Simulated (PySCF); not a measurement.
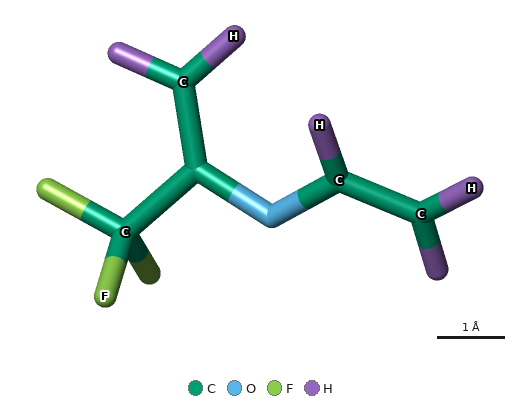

**Figure 1.** The structure as given in the input (stick view, seen at a tilt). Bond lengths as drawn: C–C 1.32 to 1.52 Å, C–F 1.34 Å, C–H 1.07 to 1.08 Å and C–O 1.35 to 1.37 Å.

NMR shielding calculation, with input and output: C$_{5}$H$_{5}$F$_{3}$O

C$_{5}$H$_{5}$F$_{3}$O, SMILES C=COC(=C)C(F)(F)F, computed with GIAO PBE0/pcSseg-1 NMR shielding, non-relativistic, IEF-PCM water (PySCF 2.14.0).

The geometry comes from this level: GFN2-xTB. It belongs to a series of runs on one base structure; here: solvent water; PBE0/pcSseg-1; guess huckel. Figures and captions count atoms from 1; the log counts them from 0 in places.

### Input
```
{"job": {"kind": "nmr", "xc": "PBE0", "basis": "pcSseg-1", "solvent": "water", "pop": false, "scf": {"guess": "huckel"}}, "charge": 0, "multiplicity": 1}
C      2.645463     0.556676     0.620234
C      1.327691     0.531946     0.703358
O      0.593009    -0.334613    -0.061123
C     -0.728981    -0.117501    -0.248017
C     -1.432292     0.989760    -0.046573
C     -1.366869    -1.384004    -0.789520
F     -1.209238    -2.418981     0.047946
F     -0.835583    -1.752755    -1.962701
F     -2.683577    -1.249143    -0.989036
H      3.224773     1.196205     1.257618
H      3.168871    -0.069176    -0.079499
H      0.765019     1.143398     1.397419
H     -2.487436     1.007791    -0.240203
H     -0.981528     1.899925     0.303216
```

The first line tells a small driver script what to run in PySCF; the rest is the geometry in Å.

Launched with:
```bash
OMP_NUM_THREADS=1 python <driver script> task.json out
```

### Log
```
final grid: 128920 points
cycle   1  E = -560.2853343708  dE =  3.696e+00  |g| = 6.258e+00  |ddm| = 5.467e+00
cycle   2  E = -554.8147555364  dE =  5.471e+00  |g| = 7.416e+00  |ddm| = 2.021e+01
cycle   3  E = -567.4510484381  dE = -1.264e+01  |g| = 8.351e-01  |ddm| = 1.997e+01
cycle   4  E = -567.4701648942  dE = -1.912e-02  |g| = 7.832e-01  |ddm| = 1.125e+00
cycle   5  E = -567.6046063603  dE = -1.344e-01  |g| = 1.112e-01  |ddm| = 5.767e-01
cycle   6  E = -567.6058126399  dE = -1.206e-03  |g| = 7.907e-02  |ddm| = 1.230e-01
cycle   7  E = -567.6070475080  dE = -1.235e-03  |g| = 9.286e-03  |ddm| = 5.521e-02
cycle   8  E = -567.6070604923  dE = -1.298e-05  |g| = 5.562e-03  |ddm| = 9.806e-03
cycle   9  E = -567.6070681291  dE = -7.637e-06  |g| = 9.406e-04  |ddm| = 4.195e-03
cycle  10  E = -567.6070682922  dE = -1.631e-07  |g| = 4.953e-04  |ddm| = 8.989e-04
cycle  11  E = -567.6070683402  dE = -4.797e-08  |g| = 1.323e-04  |ddm| = 3.826e-04
cycle  12  E = -567.6070683444  dE = -4.198e-09  |g| = 3.778e-05  |ddm| = 1.305e-04
cycle  13  E = -567.6070683446  dE = -2.419e-10  |g| = 2.068e-05  |ddm| = 3.350e-05
converged SCF energy = -567.6070683446

GIAO shielding tensors (ppm)
atom      isotropic    diamagn.    paramagn.     s11        s22        s33       span
  0 C       83.611     255.329    -171.718    -21.840    104.804    167.869    189.709
  1 C       33.067     255.630    -222.563    -75.336     70.327    104.210    179.546
  2 O      154.680     402.664    -247.983     90.113    101.383    272.544    182.431
  3 C       30.984     254.024    -223.040    -72.915     70.922     94.944    167.860
  4 C       88.125     256.456    -168.331     -9.142     92.006    181.512    190.654
  5 C       57.582     241.514    -183.932     50.480     58.454     63.813     13.333
  6 F      259.403     473.616    -214.212    175.863    255.881    346.466    170.603
  7 F      258.095     473.198    -215.104    175.227    254.727    344.331    169.104
  8 F      265.272     470.673    -205.402    187.493    255.248    353.074    165.581
  9 H       26.556      28.557      -2.001     24.411     25.530     29.727      5.317
 10 H       26.406      31.162      -4.756     23.635     24.829     30.753      7.118
 11 H       24.648      31.802      -7.154     21.995     23.414     28.535      6.540
 12 H       26.079      29.872      -3.792     23.760     24.460     30.018      6.258
 13 H       26.418      31.308      -4.890     23.893     24.585     30.776      6.882
```

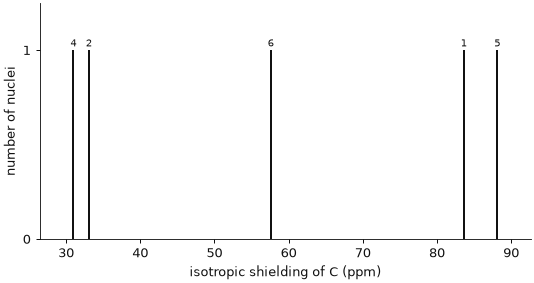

**Figure 2.** Isotropic shieldings of the carbon nuclei in this fixed geometry, labelled by atom number; shielding grows to the right, so chemical shift grows to the left. The least shielded is C4 (31.0 ppm), the most shielded C5 (88.1 ppm).

### Results in brief

| quantity | value |
| --- | --- |
| outcome | converged |
| total energy | −567.607068 hartree |
| HOMO | −7.05 eV |
| LUMO | −0.53 eV |
| dipole moment | 3.83 D |
| isotropic shielding, C | 31.0 to 88.1 ppm |
| isotropic shielding, O | 154.7 ppm |
| isotropic shielding, F | 258.1 to 265.3 ppm |
| isotropic shielding, H | 24.6 to 26.6 ppm |
| hardware | 1 CPU thread, shared host |
| wall time | 27 s |
| peak memory | 0.95 GiB |

### Remarks

Settings chosen away from the usual ones: solvent water; PBE0/pcSseg-1; guess huckel.

Hardware used: one thread of Arm Neoverse V2. The machine was shared with other jobs.
